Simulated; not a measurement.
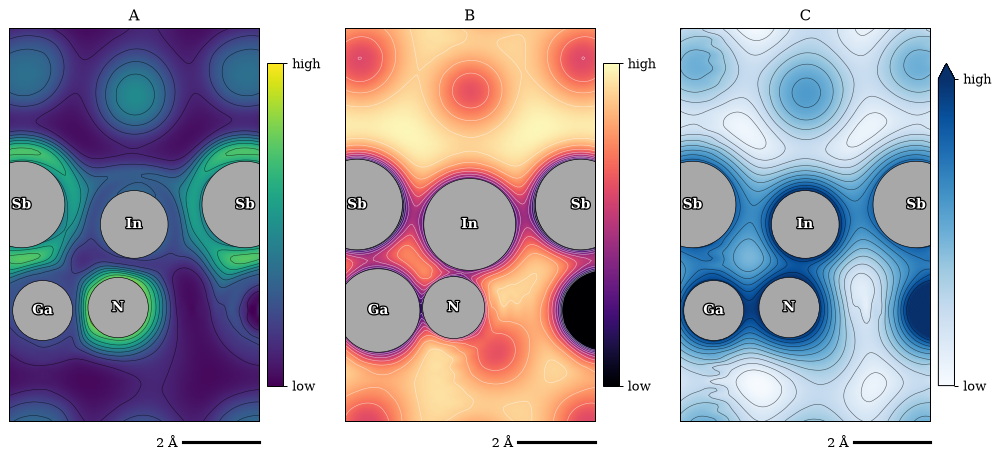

In₃GaSb₂N₂: 3 fields on the (010) plane of the conventional cell, with unlabelled colour scales. Grey discs cover the atomic cores.

Space group Pm; a generated structure, not necessarily the stable one.

Computed with DFT PBE, scalar-relativistic, plane waves, PAW.

Which field does each panel show? The fields are: electron localisation function, electrostatic potential energy of an electron and valence pseudo-density.

Panel A: electron localisation function. Panel B: electrostatic potential energy of an electron (low next to the atoms, rising into the space between them). Panel C: valence pseudo-density. From the grid: Ga–Sb (2.83 Å): ρ is about 0.34 e/Å³ halfway, with its minimum of 0.3 e/Å³ about 1.2 Å from Ga; the ELF peaks at about 0.75 between the atoms.

Timing: the PBE single point behind this (8 atoms in its input) took 3.7 min of wall time on one thread of Intel Xeon 6975P-C (Granite Rapids), with a peak memory of 1.4 GiB. The host was shared, so the time is rough. The program was a development build.
